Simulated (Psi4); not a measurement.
**PBE/def2-TZVP (core potential, sweep point 3) run of C2H3I (vinyl iodide)**

Aim: the vertical singlet–triplet gap of C2H3I (vinyl iodide) at PBE/def2-TZVP (core potential, sweep point 3), from 2 runs. 

The results are computed with Psi4 1.11.

## 1. Starting point

The species is C2H3I (6 atoms), meant as a singlet with charge 0. SMILES: `C=CI`. The coordinates come from a GFN2-xTB relaxation.

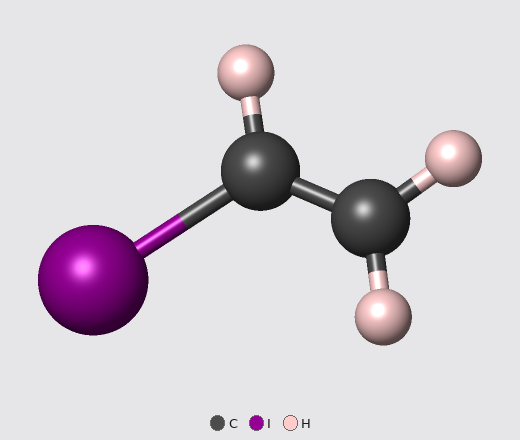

Viewed from a chosen angle; carbon dark grey, iodine purple, hydrogen pink.

## 2. The energy at PBE/def2-TZVP (core potential, sweep point 3)

The input, calc.inp:

```
memory 1600 mb

molecule geom {
  0 1
  C     -0.623630     0.074510    -0.453950
  C      0.367050     0.159830     0.405510
  I      1.855940    -1.318090     0.606980
  H     -0.746580    -0.761190    -1.121300
  H     -1.360720     0.858360    -0.517770
  H      0.507930     0.986570     1.080530
  symmetry c1
}

set basis def2-TZVP
set puream true
set scf_type pk
set dft_radial_points 99
set dft_spherical_points 590

energy('pbe')
print_variables()
```

Started as:

```sh
$ psi4 calc.inp calc.out -n 1
```

calc.out:

```text
[...]
    !!!  WARNING: ECP capability is in beta. Please check occupations closely.  !!!
[...]
  Running in c1 symmetry.
[...]
  Nuclear repulsion =  104.687587581209115
[...]
  Multiplicity = 1
[...]
  Nalpha       = 20
  Nbeta        = 20
[...]
    Number of basis functions: 130
[...]
   @RKS iter   1:  -375.10377659903446   -2.02196e+00   8.13344e-03 DIIS/ADIIS
[...]
   @RKS iter  10:  -375.60288918372572   -1.36619e-08   2.75909e-07 DIIS
[...]
    Orbital Energies [Eh]
    ---------------------
    Doubly Occupied:
       1A     -9.935442     2A     -9.895813     3A     -6.611592
       4A     -4.679651     5A     -4.668046     6A     -4.667515
       7A     -1.816737     8A     -1.813258     9A     -1.812965
      10A     -1.803388    11A     -1.803383    12A     -0.727944
      13A     -0.636675    14A     -0.524151    15A     -0.432353
      16A     -0.392933    17A     -0.313700    18A     -0.294078
      19A     -0.235250    20A     -0.222239
[...]
  @RKS Final Energy:  -375.60288918372572
   => Energetics <=
    Nuclear Repulsion Energy =            104.6875875812091152
    One-Electron Energy =                -830.0817201505099092
    Two-Electron Energy =                 383.8256472078444403
    DFT Exchange-Correlation Energy =     -34.0344038222693115
    Empirical Dispersion Energy =           0.0000000000000000
    VV10 Nonlocal Energy =                  0.0000000000000000
    Total Energy =                       -375.6028891837257220
[...]
 Multipole Moments:
 ------------------------------------------------------------------------------------
     Multipole            Electronic (a.u.)      Nuclear  (a.u.)        Total (a.u.)
 ------------------------------------------------------------------------------------
 L = 1.  Multiply by 2.5417464519 to convert [e a0] to [Debye]
 Dipole X            :         31.2297714          -31.6073341           -0.3775627
 Dipole Y            :        -22.3378661           22.6586394            0.3207733
 Dipole Z            :         10.1056110          -10.1933913           -0.0877803
 Magnitude           :                                                    0.5031446
[...]
```

It took 44 s on 1 thread of Intel Xeon Platinum 8259CL at 2.50GHz (Skylake/Cascade Lake), shared host; peak memory 0.9 GiB.

## 3. The triplet at the same level

The input, job.dat:

```
memory 1.6 GB

molecule {
  0 3
  C     -0.623630     0.074510    -0.453950
  C      0.367050     0.159830     0.405510
  I      1.855940    -1.318090     0.606980
  H     -0.746580    -0.761190    -1.121300
  H     -1.360720     0.858360    -0.517770
  H      0.507930     0.986570     1.080530
  symmetry c1
}

set basis def2-TZVP
set reference uks
set puream true
set scf_type pk
set dft_radial_points 99
set dft_spherical_points 590
set maxiter 150

energy('pbe')
```

Started as:

```sh
$ psi4 job.dat job.out -n 1
```

job.out:

```text
[...]
    !!!  WARNING: ECP capability is in beta. Please check occupations closely.  !!!
[...]
  Running in c1 symmetry.
[...]
  Nuclear repulsion =  104.687587581209115
[...]
  Multiplicity = 3
[...]
  Nalpha       = 21
  Nbeta        = 19
[...]
    Number of basis functions: 130
[...]
   @UKS iter   1:  -374.89580783728064   -1.81399e+00   8.37105e-03 DIIS/ADIIS
[...]
   @UKS iter  17:  -375.45003022935919   -1.13590e-08   6.50015e-07 DIIS
[...]
   @S^2 Observed:                2.006238569E+00
[...]
    Orbital Energies [Eh]
    ---------------------
    Alpha Occupied:
       1A     -9.922155     2A     -9.885053     3A     -6.636904
       4A     -4.702102     5A     -4.697349     6A     -4.691591
       7A     -1.840495     8A     -1.839434     9A     -1.834868
      10A     -1.831093    11A     -1.830249    12A     -0.742213
      13A     -0.655739    14A     -0.522094    15A     -0.430873
      16A     -0.392512    17A     -0.321879    18A     -0.314921
      19A     -0.253288    20A     -0.252938    21A     -0.078334
    Alpha Virtual:
      22A     -0.072890    23A      0.043350    24A      0.063456
      25A      0.086206    26A      0.126622    27A      0.135138
[...]
  @UKS Final Energy:  -375.45003022935919
   => Energetics <=
    Nuclear Repulsion Energy =            104.6875875812091152
    One-Electron Energy =                -829.4882055534912979
    Two-Electron Energy =                 383.4153530644430816
    DFT Exchange-Correlation Energy =     -34.0647653215200705
    Empirical Dispersion Energy =           0.0000000000000000
    VV10 Nonlocal Energy =                  0.0000000000000000
    Total Energy =                       -375.4500302293591858
[...]
 Multipole Moments:
 ------------------------------------------------------------------------------------
     Multipole            Electronic (a.u.)      Nuclear  (a.u.)        Total (a.u.)
 ------------------------------------------------------------------------------------
 L = 1.  Multiply by 2.5417464519 to convert [e a0] to [Debye]
 Dipole X            :         31.7189077          -31.6073341            0.1115737
 Dipole Y            :        -22.6453366           22.6586394            0.0133028
 Dipole Z            :         10.2909170          -10.1933913            0.0975258
 Magnitude           :                                                    0.1487848
[...]
```

It took 94 s on 1 thread of Intel Xeon Platinum 8259CL at 2.50GHz (Skylake/Cascade Lake), shared host; peak memory 0.9 GiB.

## 4. Summary of results

Level: PBE/def2-TZVP (core potential, sweep point 3).

| quantity | value |
| --- | --- |
| singlet: total energy | -375.60289 Eh |
| singlet: dipole moment | 1.28 D |
| singlet: HOMO energy | -6.05 eV |
| singlet: LUMO energy | -1.69 eV |
| singlet: HOMO–LUMO gap | 4.36 eV |
| triplet: total energy | -375.45003 Eh |
| triplet: dipole moment | 0.38 D |
| triplet: HOMO energy (highest over α and β) | -2.13 eV |
| triplet: ⟨S²⟩ | 2.006 |
| vertical energy of the triplet above the singlet | 4.160 eV |

In words: At this shape the triplet lies 4.16 eV (401 kJ/mol) above the singlet.
